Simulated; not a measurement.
# Zr/ZnO/ZrN, plane by plane

A film of ZnO between Zr and ZrN, with empty space beyond the electrodes. The atoms were relaxed with PBE.

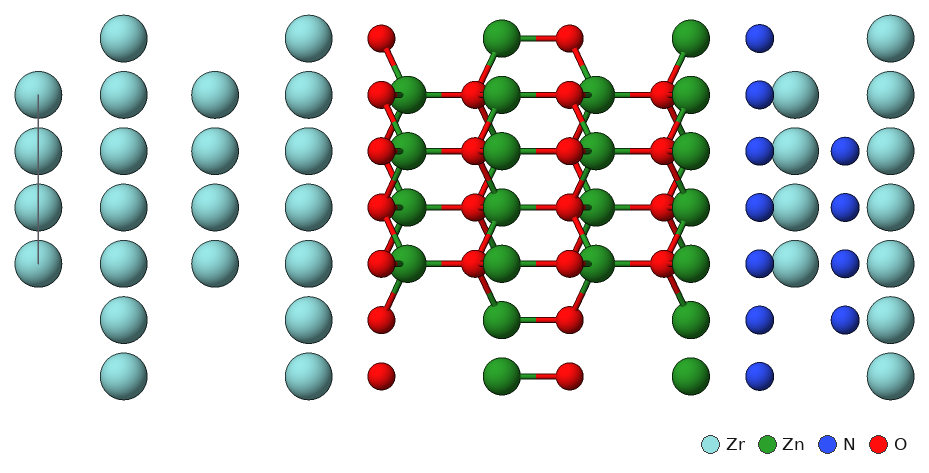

ZnO has the wurtzite structure here. Left to right the picture shows four planes of Zr, eight planes that each hold Zn or O, and four planes of ZrN. From its first to its last plane the ZnO film measures 8.88 Å. Next to it the electrodes' nearest planes stand 2.09 Å away on the left and 1.97 Å on the right. To share one net in the plane, the materials are stretched (+) or compressed (−) along the interface: ZnO by −1.8 % and ZrN by −0.7 %.

```
plane  atoms  distance to the next (Å)
    1   1 Zr                      2.45
    2   1 Zr                      2.62
    3   1 Zr                      2.68
    4   1 Zr                      2.09
    5    1 O                      0.75
    6   1 Zn                      1.94
    7    1 O                      0.77
    8   1 Zn                      1.95
    9    1 O                      0.76
   10   1 Zn                      1.95
   11    1 O                      0.77
   12   1 Zn                      1.97
   13    1 N                      1.01
   14   1 Zr                      1.44
   15    1 N                      1.30
   16   1 Zr
```

Cost of the run (relaxation of atoms, PBE, Zr3Zn2NO2, 16 atoms, k-mesh 8×8×1, cutoff 420 eV): 66 s of wall time on 4 threads of Arm Neoverse V1, shared host.
